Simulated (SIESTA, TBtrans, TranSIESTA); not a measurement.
# Transport through 11 atomic layers of Si(001), Si-terminated, between Al(100) leads (relaxed at zero bias, lead layers held), part 2 of 4

A study of how the conductance of 11 atomic layers of Si(001), Si-terminated, between Al(100) leads (relaxed at zero bias, lead layers held) changes with the level of theory. The current runs along the third cell vector; the first and last atoms are layers of the leads.

SIESTA 5.4.2, TranSIESTA 5.4.2 and TBtrans 5.4.2; PBE, numerical atomic orbitals (DZP), PseudoDojo norm-conserving files converted to PSML; other levels are named step by step (the session's first sound run).

So far. Step 2 (Relaxation with the leads held): The path lists 8 of the run's 9 geometries; the energy of the last one is missing from the table. From the first geometry to the last the energy changes by -1.03 eV. Step 3 (The electrode): SIESTA lists orbital radii in bohr. The longest on the lead's atoms, 7.97 bohr, is 4.22 Å, so two such orbitals overlap up to 8.43 Å; the nearest atoms of layers two apart are 10.30 Å apart.

### 4. Self-consistent junction, 0 V

This step: PBE, numerical atomic orbitals (DZP), PseudoDojo norm-conserving files converted to PSML; open system by non-equilibrium Green functions (TranSIESTA 5.4.2).

System of this step: 11 atomic layers of Si(001), Si-terminated, between Al(100) leads as built, then relaxed. The cell holds 37 atoms: 26 Al and 11 Si. Cell: a = 4.040 Å, b = 4.040 Å, c = 39.959 Å, α = 90.0°, β = 90.0°, γ = 90.0°. Regions: left electrode layer, 8 atoms (8 Al); scattering region, 21 atoms (10 Al and 11 Si); right electrode layer, 8 atoms (8 Al). The structure's axis is c.

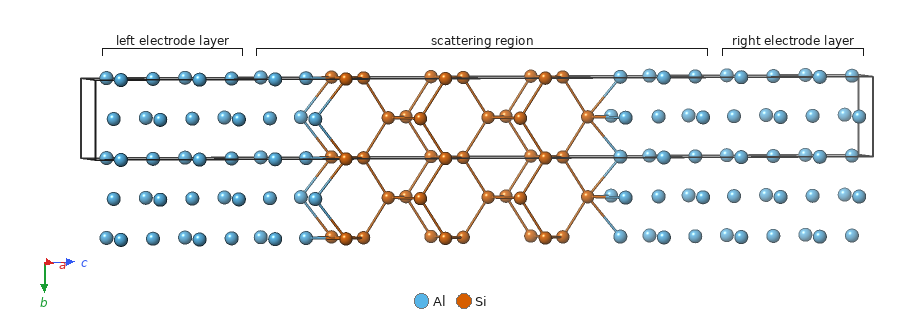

The cell of this step (aluminium blue, silicon orange). 1×2×1 cells are drawn. Some periodic images of atoms are drawn too.

The scattering region is made self-consistent with the leads attached; the density comes from a contour in the complex plane, and the charge is free to flow in or out.

Input file DEV.fdf:

```
SystemLabel DEV
NumberOfAtoms 37
NumberOfSpecies 2
%block ChemicalSpeciesLabel
  1 13 Al
  2 14 Si
%endblock ChemicalSpeciesLabel
LatticeConstant 1.0 Ang
%block LatticeVectors
  4.040000 0.000000 0.000000
  0.000000 4.040000 0.000000
  0.000000 0.000000 39.959286
%endblock LatticeVectors
AtomicCoordinatesFormat Ang
%block AtomicCoordinatesAndAtomicSpecies
  0.000000 0.000000 1.010000 1
  2.020000 2.020000 1.010000 1
  2.020000 0.000000 3.030000 1
  0.000000 2.020000 3.030000 1
  0.000000 0.000000 5.050000 1
  2.020000 2.020000 5.050000 1
  2.020000 0.000000 7.070000 1
  0.000000 2.020000 7.070000 1
  0.000000 0.000000 8.937206 1
  2.020000 2.020000 9.034995 1
  2.020000 0.000000 10.894700 1
  0.000000 2.020000 10.996554 1
  0.000000 0.000000 12.573958 2
  2.020000 0.000000 13.850540 2
  2.020000 2.020000 15.120560 2
  0.000000 2.020000 16.401065 2
  0.000000 0.000000 17.687653 2
  2.020000 0.000000 18.969714 2
  2.020000 2.020000 20.251693 2
  0.000000 2.020000 21.538147 2
  0.000000 0.000000 22.818773 2
  2.020000 0.000000 24.089520 2
  2.020000 2.020000 25.367632 2
  2.020000 0.000000 27.046641 1
  0.000000 2.020000 26.945319 1
  0.000000 0.000000 28.913226 1
  2.020000 2.020000 29.014100 1
  2.020000 0.000000 30.896952 1
  0.000000 2.020000 30.926674 1
  0.000000 0.000000 32.889286 1
  2.020000 2.020000 32.889286 1
  2.020000 0.000000 34.909286 1
  0.000000 2.020000 34.909286 1
  0.000000 0.000000 36.929286 1
  2.020000 2.020000 36.929286 1
  2.020000 0.000000 38.949286 1
  0.000000 2.020000 38.949286 1
%endblock AtomicCoordinatesAndAtomicSpecies
XC.Functional GGA
XC.Authors PBE
PAO.BasisSize DZP
PAO.EnergyShift 0.01 Ry
PAO.SplitNorm 0.15
Mesh.Cutoff 250 Ry
ElectronicTemperature 300 K
Spin non-polarized
MaxSCFIterations 200
SCF.MustConverge true
SCF.DM.Tolerance 0.002
SCF.H.Tolerance 0.03 eV
TS.SCF.DM.Tolerance 0.0001
TS.SCF.H.Tolerance 2.205e-04 Ry
SCF.Mixer.Method Pulay
SCF.Mixer.Weight 0.05
SCF.Mixer.History 10
WriteMullikenPop 1
%block kgrid.MonkhorstPack
  6 0 0 0.0
  0 6 0 0.0
  0 0 2 0.0
%endblock kgrid.MonkhorstPack
%block TS.Elecs
  Left
  Right
%endblock TS.Elecs
%block TS.Elec.Left
  HS ELEC.TSHS
  DM-init bulk
  chemical-potential Left
  semi-inf-direction -A3
  electrode-position 1
  bulk true
  Eta 0.0001 eV
  Out-of-core true
  tbt.Out-of-core false
%endblock TS.Elec.Left
%block TS.Elec.Right
  HS ELEC.TSHS
  DM-init bulk
  chemical-potential Right
  semi-inf-direction +A3
  electrode-position end -1
  bulk true
  Eta 0.0001 eV
  Out-of-core true
  tbt.Out-of-core false
%endblock TS.Elec.Right
%block TS.ChemPots
  Left
  Right
%endblock TS.ChemPots
%block TS.ChemPot.Left
  mu V/2
  contour.eq
    begin
      C-Left
      T-Left
    end
%endblock TS.ChemPot.Left
%block TS.Contour.C-Left
  part circle
  from -30.0 eV + V/2 to -10 kT + V/2
  points 25
  method g-legendre
%endblock TS.Contour.C-Left
%block TS.Contour.T-Left
  part tail
  from prev to inf
  points 10
  method g-fermi
%endblock TS.Contour.T-Left
%block TS.ChemPot.Right
  mu -V/2
  contour.eq
    begin
      C-Right
      T-Right
    end
%endblock TS.ChemPot.Right
%block TS.Contour.C-Right
  part circle
  from -30.0 eV - V/2 to -10 kT - V/2
  points 25
  method g-legendre
%endblock TS.Contour.C-Right
%block TS.Contour.T-Right
  part tail
  from prev to inf
  points 10
  method g-fermi
%endblock TS.Contour.T-Right
TS.Elecs.Neglect.Principal true
TS.Contours.Eq.Pole 2.5 eV
%block TS.Contours.nEq
  neq
%endblock TS.Contours.nEq
%block TS.Contour.nEq.neq
  part line
  from -|V|/2 - 5 kT to |V|/2 + 5 kT
  delta 0.02 eV
  method mid-rule
%endblock TS.Contour.nEq.neq
Diag.ParallelOverK true
SaveElectrostaticPotential true
DM.UseSaveDM true
SolutionMethod transiesta
TS.Voltage 0 eV
TS.SCF.dQ.Converge false
TS.Contours.nEq.Eta 0.005 eV
```

Launch:

```console
$ OMP_NUM_THREADS=1 mpirun -n 4 siesta DEV.fdf > dzp.scf0.out
```

Output:

```text
[set-up: chosen lines alone; mixer, timer, moment and ruler lines and repeats of a warning are left out throughout]
                           *  WELCOME TO SIESTA  *
reinit: Reading from file DEV.fdf
reinit: System Label: DEV
# WARNING: This information might be incomplete!
siesta: System type = bulk
initatomlists: Number of atoms, orbitals, and projectors:     37   481   666
redata: Spin configuration                          = none
redata: Mesh Cutoff                                 =   250.0000 Ry
redata: Max. number of SCF Iter                     =      200
Total number of electrons:   122.000000
siesta: k-grid: Number of k-points = 46
Electrode: Left has very few k-points in the semi-infinite direction, at least 20 is recommended.
ts: Voltage                                         =    0.0000 Volts
ts: Electronic temperature                          =  300.000000 K
ts: Solution method                                 =    BTD
ts:           >> Electrodes <<
ts: >> Left
ts:   Semi-infinite direction for electrode         = negative wrt. E3
ts:   Chemical shift                                =    0.000000 eV
ts:   Electronic temperature                        =  300.000000 K
ts:   Bulk H, S in electrode region                 =    T
ts: >> Right
ts:   Semi-infinite direction for electrode         = positive wrt. E3
ts:   Chemical shift                                =    0.000000 eV
ts:   Electronic temperature                        =  300.000000 K
ts:   Bulk H, S in electrode region                 =    T
ts:            >> Residual contour <<
ts:    Number of poles                              =   16
ts:          >> Equilibrium contour <<
 Left principal cell is perfect!
 Right principal cell is perfect!
Attempting to read DM, EDM from TSDE file... Failed...
Attempting to read DM from file... Failed...
transiesta: Initialization run using siesta
InitMesh: MESH = 40 x 40 x 384 = 614400
InitMesh: Mesh cutoff (required, used) =   250.000   255.228 Ry
[...]
iscf     Eharris(eV)        E_KS(eV)     FreeEng(eV)     dDmax    Ef(eV) dHmax(eV)
   scf:    1    -2795.617539    -2892.401322    -2892.426278  1.758075 -4.579637 35.506517
   scf:    2    -2406.903783    -2756.976859    -2756.999188  0.042371 -5.247230153.371609
   scf:    3    -2912.488362    -2900.464080    -2900.491728  0.029049 -4.657376  5.815206
   scf:    4    -2900.259270    -2900.659225    -2900.686378  0.004920 -4.662459  4.006441
   scf:    5    -2900.666718    -2900.726577    -2900.753762  0.001414 -4.665474  3.366628
   scf:    6    -2900.840107    -2900.806478    -2900.833908  0.004092 -4.704931  0.554611
   scf:    7    -2900.836037    -2900.822153    -2900.849626  0.003197 -4.723300  0.593500
   scf:    8    -2900.843722    -2900.833365    -2900.860876  0.002882 -4.739350  0.623710
   scf:    9    -2900.862925    -2900.849375    -2900.876947  0.006168 -4.776596  0.892940
   scf:   10    -2900.858015    -2900.860766    -2900.888435  0.011467 -4.867858  0.650986
   scf:   11    -2900.794750    -2900.845441    -2900.872956  0.002260 -4.881005  1.937290
   scf:   12    -2900.869605    -2900.859877    -2900.887421  0.001571 -4.894704  1.016308
   scf:   13    -2900.865760    -2900.865421    -2900.892974  0.000761 -4.902467  0.021986
SCF Convergence by DM+H criterion
max |DM_out - DM_in|         :     0.0007612888
max |H_out - H_in|      (eV) :     0.0219863005
SCF cycle converged after 13 iterations
[...]
*  WELCOME TO TRANSIESTA  *
[...]
transiesta: Initializing bulk DM in electrodes.
[...]
transiesta: Charge distribution, target =    122.00000
Total charge                  [Q]  :    122.17512
Device                        [D]  :     71.46207
Left                          [E1] :    21.60762
Left                 / device [C1] :     2.59808
Right                         [E2] :    21.60762
Right                / device [C2] :     2.50736
Other                         [O]  :      2.39238
Excess charge                [dQ]  :  1.75124E-01
ts-q:         D        E1        C1        E2        C2         dQ
ts-q:    74.345    21.608     2.298    21.608     2.558  0.281E+01
[...]
iscf     Eharris(eV)        E_KS(eV)     FreeEng(eV)     dDmax    Ef(eV) dHmax(eV)
ts-scf:    1    -3396.853637    -3410.527228    -3410.527228  0.641484 -4.902467 38.914470
ts-q:   211.697    21.608  -267.123    21.608     0.563 -0.131E+03
ts-scf:    2   827909.485811   288159.653081   288159.653081613.407774 -4.902467**********
ts-q:   167.012    21.608    -1.551    21.608  -181.584 -0.925E+02
ts-scf:    3   630370.300597   140367.368233   140367.368233610.874182 -4.902467**********
ts-q:    75.682    21.608     2.112    21.608     2.543  0.394E+01
ts-scf:    4    -1823.921612    -3410.719152    -3410.719152133.645540 -4.902467 33.053574
ts-q:    74.444    21.608     1.543    21.608     1.892  0.149E+01
ts-scf:    5    -3422.591047    -3420.675681    -3420.675681  0.287220 -4.902467 17.116163
[... further lines left out ...]
ts-q:    71.991    21.608     2.077    21.608     2.322 -0.289E-02
ts-scf:   30    -3417.307467    -3417.671833    -3417.671833  0.006837 -4.902467  0.385809
ts-q:    71.996    21.608     2.072    21.608     2.321 -0.448E-02
ts-scf:   31    -3417.624931    -3417.648704    -3417.648704  0.002331 -4.902467  0.385171
ts-q:    71.994    21.608     2.059    21.608     2.320 -0.193E-01
ts-scf:   32    -3417.316865    -3417.487322    -3417.487322  0.004488 -4.902467  0.062009
ts-q:    71.999    21.608     2.059    21.608     2.319 -0.153E-01
ts-scf:   33    -3417.570536    -3417.528340    -3417.528340  0.001648 -4.902467  0.067189
ts-q:    71.998    21.608     2.058    21.608     2.319 -0.172E-01
ts-scf:   34    -3417.487442    -3417.508267    -3417.508267  0.000495 -4.902467  0.009719
ts-q:    71.998    21.608     2.057    21.608     2.319 -0.182E-01
ts-scf:   35    -3417.486959    -3417.497818    -3417.497818  0.000548 -4.902467  0.027288
ts-q:    71.998    21.608     2.057    21.608     2.320 -0.177E-01
ts-scf:   36    -3417.510717    -3417.504171    -3417.504171  0.000106 -4.902467  0.021347
ts-q:    71.998    21.608     2.057    21.608     2.320 -0.174E-01
ts-scf:   37    -3417.511920    -3417.507996    -3417.507996  0.000202 -4.902467  0.015404
ts-q:    72.000    21.608     2.057    21.608     2.320 -0.158E-01
ts-scf:   38    -3417.544486    -3417.525948    -3417.525948  0.000665 -4.902467  0.025158
ts-q:    72.000    21.608     2.057    21.608     2.319 -0.163E-01
ts-scf:   39    -3417.515395    -3417.520765    -3417.520765  0.000205 -4.902467  0.013833
ts-q:    72.001    21.608     2.056    21.608     2.319 -0.168E-01
ts-scf:   40    -3417.507277    -3417.514120    -3417.514120  0.000352 -4.902467  0.001946
ts-q:    72.001    21.608     2.056    21.608     2.319 -0.168E-01
ts-scf:   41    -3417.512857    -3417.513499    -3417.513499  0.000060 -4.902467  0.002024
SCF Convergence by DM+H criterion
max |DM_out - DM_in|         :     0.0000597458
max |H_out - H_in|      (eV) :     0.0020235965
     Q(TS) - Q(dev)          :    -0.0168376119
SCF cycle converged after 41 iterations
[...]
siesta: E_KS(eV) =            -2902.2899
[...]
Max    0.704661    constrained
[...]
Max    0.704661    constrained
[...]
transiesta: Charge distribution, target =    122.00000
Total charge                  [Q]  :    121.98316
Device                        [D]  :     72.00064
Left                          [E1] :    21.60762
Left                 / device [C1] :     2.05551
Right                         [E2] :    21.60762
Right                / device [C2] :     2.31939
Other                         [O]  :      2.39238
Excess charge                [dQ]  : -1.68376E-02
[...]
siesta: Final energy (eV):
siesta:  Band Struct. =   -1181.570576
siesta:       Kinetic =    1054.004005
siesta:       Hartree =      76.805657
siesta:         Edftu =       0.000000
siesta:       Eso     =       0.000000
siesta:    Ext. field =       0.000000
siesta:         Exch. =   -1058.568737
siesta:         Corr. =    -168.566889
siesta:     Bulk bias =       0.000000
siesta:   Exch.-corr. =   -1227.135626
siesta:  Ion-electron =   -1140.235308
siesta:       Ion-ion =   -1665.728657
siesta:       Ekinion =       0.000000
siesta: D3 dispersion =       0.000000
siesta:         Total =   -2902.289929
ts:         E-dN  =       0.000000
ts:     Band Stru =    -757.875624
ts:       Kinetic =     699.022960
ts:      Ion-elec =   -1300.477833
ts:         Total =   -3417.513499
siesta:         Fermi =      -4.902467
[...]
WARNING: BASIS_ENTHALPY and BASIS_HARRIS_ENTHALPY files are deprecated. They will be removed in future releases.
[...]
Job completed
Job completed
```

Wall time 7.1 min (4 MPI ranks of Arm Neoverse V2, shared host); peak memory 1.7 GiB.

This step gave:

- orbitals: 481
- excess charge of the open region: -0.0168 e

The open region is not held to a fixed charge; it ends 0.017 electron under neutrality, which is small.

### 5. T(E) at 0 V

This step: PBE, numerical atomic orbitals (DZP), PseudoDojo norm-conserving files converted to PSML; open system by non-equilibrium Green functions (TBtrans 5.4.2).

T(E) comes from the Green function of the saved Hamiltonian with both leads attached, energy by energy.

Input file TBT.fdf:

```
TS.Voltage 0 eV
%block TBT.k
  12 0 0 0.0
  0 12 0 0.0
  0 0 1 0.0
%endblock TBT.k
%block TBT.Contour.line
  from -0.62 eV to 0.62 eV
  delta 0.04 eV
  method mid-rule
%endblock TBT.Contour.line
TBT.T.Bulk true
TBT.DOS.Gf true
TBT.T.Eig 0
TBT.Elecs.Eta 0.0001 eV
%include DEV.fdf
```

Launch:

```console
$ OMP_NUM_THREADS=1 mpirun -n 4 tbtrans TBT.fdf > dzp.tbt0.out
```

Output:

```text
[set-up: chosen lines alone; mixer, timer, moment and ruler lines and repeats of a warning are left out throughout]
                           *  WELCOME TO TBtrans  *
reinit: Reading from file TBT.fdf
reinit: System Label: DEV
tbt: Number of transport k-points = 74
tbt: Electronic temperature (reference)             =  300.0000 K
tbt: No applied bias
tbt:           >> Electrodes <<
tbt: >> Left
tbt:   Chemical shift                               =    0.000000 eV
tbt:   Electronic temperature                       =  300.000000 K
tbt:   Electrode self-energy imaginary Eta          =  0.1000E-03 eV
tbt: >> Right
tbt:   Chemical shift                               =    0.000000 eV
tbt:   Electronic temperature                       =  300.000000 K
tbt:   Electrode self-energy imaginary Eta          =  0.1000E-03 eV
ts:              >> TBtrans contour <<
 Left principal cell is perfect!
 Right principal cell is perfect!
Region (21): [A]-device
  [ 9 -- 29 ]
  [ 1 -- 8 ]
  [ 9 -- 14 ]
  [ 30 -- 37 ]
  [ 23 -- 29 ]
Region (4): [TRI] device region
tbt: [memory] sum of electrode and sparse: 24.173 MB
tbt: Estimated file size of DEV.TBT.nc: 4.244 MB
[...]
Currents (ensure entire Fermi function window):
Left -> Right, V [V] / I [A]:  0.00000     V /  0.00000     A
Left -> Right, V [V] / P [W]:  0.00000     V /  0.00000     W
```

Elapsed: 78 s, on 4 MPI ranks; peak memory 0.26 GiB.

This step gave:

```
transmission at the Fermi level : 0.06124
open channels of the lead       : 3.173
conductance                     : 0.06199 G₀
conductance per area            : 2.94e13 S/m²
thermopower                     : -8.320 μV/K
```

One spin. Transmission against energy, zero at the Fermi level:

| energy (eV) | transmission |
| --- | --- |
| -0.600 | 0.115 |
| -0.480 | 0.0659 |
| -0.320 | 0.0493 |
| -0.200 | 0.0514 |
| -0.080 | 0.0588 |
| 0.000 | 0.0612 |
| 0.080 | 0.0675 |
| 0.200 | 0.0706 |
| 0.320 | 0.114 |
| 0.480 | 0.116 |
| 0.600 | 0.178 |

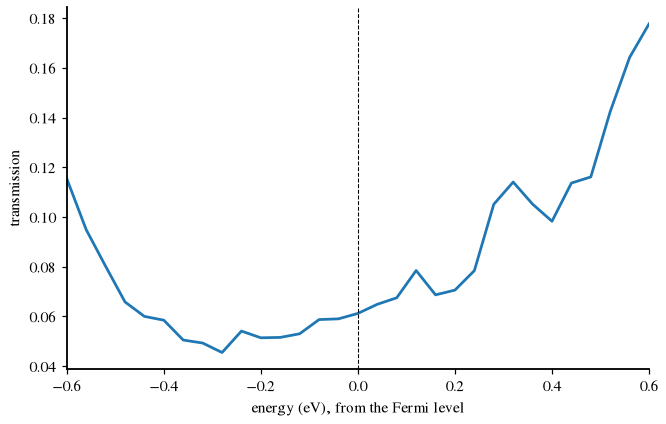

Transmission, plotted against energy.

At the mean Fermi level; k in fractions of b1, b2. Transmission by k, the first 40 of 74 rows:

| k1 | k2 | weight | t |
| --- | --- | --- | --- |
| -0.4167 | 0 | 0.01389 | 0.02156 |
| -0.3333 | 0 | 0.01389 | 0.1399 |
| -0.25 | 0 | 0.01389 | 0.08518 |
| -0.1667 | 0 | 0.01389 | 0.1428 |
| -0.08333 | 0 | 0.01389 | 0.7318 |
| 0 | 0 | 0.006944 | 1.438 |
| 0.5 | 0 | 0.006944 | 5.01e-6 |
| -0.4167 | 0.08333 | 0.01389 | 0.003235 |
| -0.3333 | 0.08333 | 0.01389 | 0.01979 |
| -0.25 | 0.08333 | 0.01389 | 0.005679 |
| -0.1667 | 0.08333 | 0.01389 | 0.01349 |
| -0.08333 | 0.08333 | 0.01389 | 0.1545 |
| 0 | 0.08333 | 0.01389 | 0.6491 |
| 0.08333 | 0.08333 | 0.01389 | 0.1545 |
| 0.1667 | 0.08333 | 0.01389 | 0.01349 |
| 0.25 | 0.08333 | 0.01389 | 0.005679 |
| 0.3333 | 0.08333 | 0.01389 | 0.01979 |
| 0.4167 | 0.08333 | 0.01389 | 0.003235 |
| 0.5 | 0.08333 | 0.01389 | 0.001536 |
| -0.4167 | 0.1667 | 0.01389 | 0.002881 |
| -0.3333 | 0.1667 | 0.01389 | 0.002884 |
| -0.25 | 0.1667 | 0.01389 | 0.01004 |
| -0.1667 | 0.1667 | 0.01389 | 0.02088 |
| -0.08333 | 0.1667 | 0.01389 | 0.01332 |
| 0 | 0.1667 | 0.01389 | 0.128 |
| 0.08333 | 0.1667 | 0.01389 | 0.01332 |
| 0.1667 | 0.1667 | 0.01389 | 0.02088 |
| 0.25 | 0.1667 | 0.01389 | 0.01004 |
| 0.3333 | 0.1667 | 0.01389 | 0.002884 |
| 0.4167 | 0.1667 | 0.01389 | 0.002881 |
| 0.5 | 0.1667 | 0.01389 | 0.002085 |
| -0.4167 | 0.25 | 0.01389 | 0.01641 |
| -0.3333 | 0.25 | 0.01389 | 0.02785 |
| -0.25 | 0.25 | 0.01389 | 0.02268 |
| -0.1667 | 0.25 | 0.01389 | 0.01116 |
| -0.08333 | 0.25 | 0.01389 | 0.005333 |
| 0 | 0.25 | 0.01389 | 0.0789 |
| 0.08333 | 0.25 | 0.01389 | 0.005333 |
| 0.1667 | 0.25 | 0.01389 | 0.01116 |
| 0.25 | 0.25 | 0.01389 | 0.02268 |

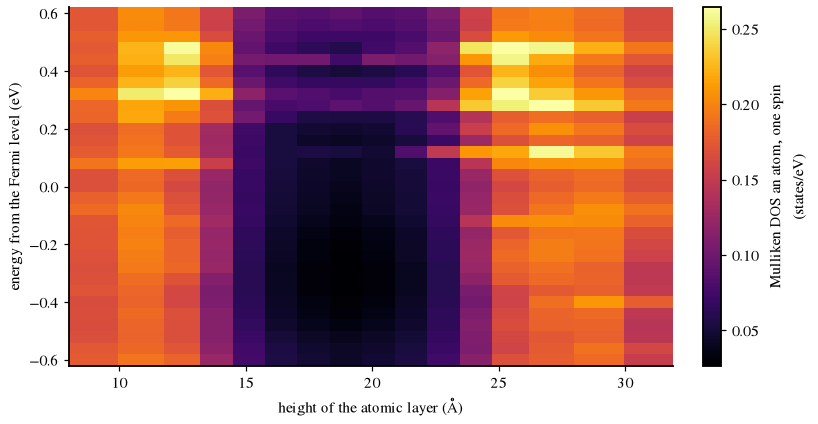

Mulliken DOS an atom, one spin over height of the atomic layer and energy from the Fermi level.

One spin. The open channels of the lead by energy, zero at the Fermi level:

| energy (eV) | open channels of the lead |
| --- | --- |
| -0.600 | 3.06 |
| -0.480 | 3.01 |
| -0.320 | 3.14 |
| -0.200 | 3.26 |
| -0.080 | 3.31 |
| 0.000 | 3.17 |
| 0.080 | 3.23 |
| 0.200 | 3.13 |
| 0.320 | 3.35 |
| 0.480 | 3.33 |
| 0.600 | 3.66 |

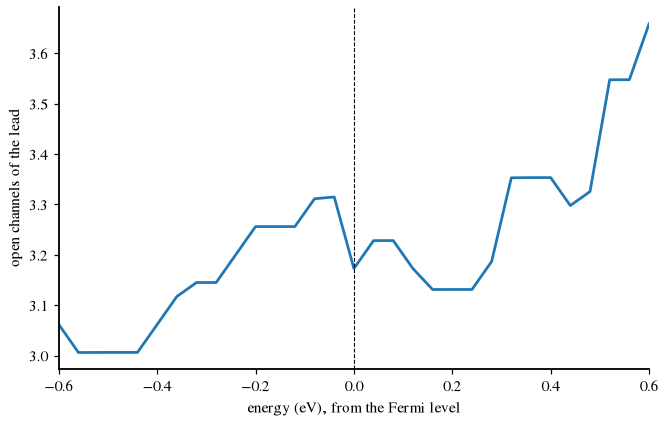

Open channels of the lead, plotted against energy.

One spin; device region. Table of density of states, device by energy, zero at the Fermi level; read off at these points:

| energy (eV) | density of states, device (states/eV) |
| --- | --- |
| -0.600 | 2.75 |
| -0.520 | 2.61 |
| -0.440 | 2.60 |
| -0.400 | 2.67 |
| -0.320 | 2.60 |
| -0.240 | 2.74 |
| -0.160 | 2.75 |
| -0.120 | 2.92 |
| -0.040 | 2.80 |
| 0.000 | 2.69 |
| 0.040 | 2.74 |
| 0.120 | 3.35 |
| 0.160 | 2.73 |
| 0.240 | 3.00 |
| 0.320 | 3.77 |
| 0.400 | 3.11 |
| 0.440 | 3.59 |
| 0.480 | 3.70 |
| 0.520 | 3.22 |
| 0.600 | 3.20 |

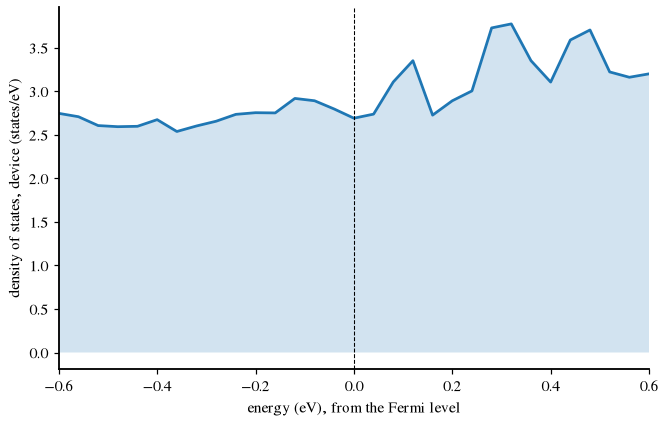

Density of states, device against energy.

The conductance is 0.0620 G0. The thermopower is negative, since T(E) rises through the Fermi level. By hand: With G0 = 2e²/h = 77.48 µS, G = 0.0620 × 77.48 µS = 4.80 µS, a resistance of 208 kΩ a cell. Mott's formula S = −(π²k²T/3e) d ln T/dE has the factor 7.33 µV/K × eV at 300 K; T(−0.05 eV) = 0.05898 and T(+0.05 eV) = 0.06556 give a slope of 1.06 per eV and S ≈ -7.75 µV/K, against -8.32 from the full integral. Per area that is a resistance of 0.0340 Ω µm².

### 6. Self-consistent junction, 0 V, case periodic cell

This step: PBE, numerical atomic orbitals (DZP), PseudoDojo norm-conserving files converted to PSML; periodic run of the junction (SIESTA 5.4.2).

Changed here: periodic cell. A periodic run needs no contour and no self-energies in its cycle; at zero bias it agrees with the open one where the leads screen well.

Changes to DEV.fdf since step 4:

```diff
@@ -63,6 +63,4 @@
 SCF.MustConverge true
-SCF.DM.Tolerance 0.002
-SCF.H.Tolerance 0.03 eV
-TS.SCF.DM.Tolerance 0.0001
-TS.SCF.H.Tolerance 2.205e-04 Ry
+SCF.DM.Tolerance 0.0001
+SCF.H.Tolerance 0.001 eV
 SCF.Mixer.Method Pulay
@@ -160,5 +158,3 @@
 DM.UseSaveDM true
-SolutionMethod transiesta
-TS.Voltage 0 eV
-TS.SCF.dQ.Converge false
-TS.Contours.nEq.Eta 0.005 eV
+SolutionMethod diagon
+TS.HS.Save true
```

Launch:

```console
$ OMP_NUM_THREADS=1 mpirun -n 4 siesta DEV.fdf > periodic.scf0.out
```

Output:

```text
[...]
initatomlists: Number of atoms, orbitals, and projectors:     37   481   666
siesta: k-grid: Number of k-points = 46
Attempting to read DM from file... Failed...
InitMesh: MESH = 40 x 40 x 384 = 614400
[...]
iscf     Eharris(eV)        E_KS(eV)     FreeEng(eV)     dDmax    Ef(eV) dHmax(eV)
[...]
scf:   17    -2900.865563    -2900.865536    -2900.893071  0.000318 -4.514959  0.002389
   scf:   18    -2900.865586    -2900.865561    -2900.893085  0.000368 -4.515106  0.001691
   scf:   19    -2900.865575    -2900.865568    -2900.893088  0.000134 -4.515162  0.001114
   scf:   20    -2900.865574    -2900.865571    -2900.893089  0.000085 -4.515190  0.000813
[...]
SCF Convergence by DM+H criterion
max |DM_out - DM_in|         :     0.0000853517
max |H_out - H_in|      (eV) :     0.0008132381
SCF cycle converged after 20 iterations
siesta:         Total =   -2900.865571
siesta:         Fermi =      -4.515190
Job completed
```

It took 2.5 min on 4 MPI ranks; peak memory 1.7 GiB.

Counted from each run's Fermi level, the end layer's on-site energies lie 0.031 eV from those of the bulk electrode, a small step on average.

(Continued in part 3 of 4.)

[Logs are printed without paths, hosts, clocks, repeated set-up lines and the standing remarks that a program may print on its own settings, such as how far it seeks lower states.]

[Hosts, paths, dates, database ids (printed as entryN), source tags and the programs' standing remarks are cut or masked in the printed files.]

[The hand estimate by Mott's formula is printed only where it lies within 25 % of the full integral.]
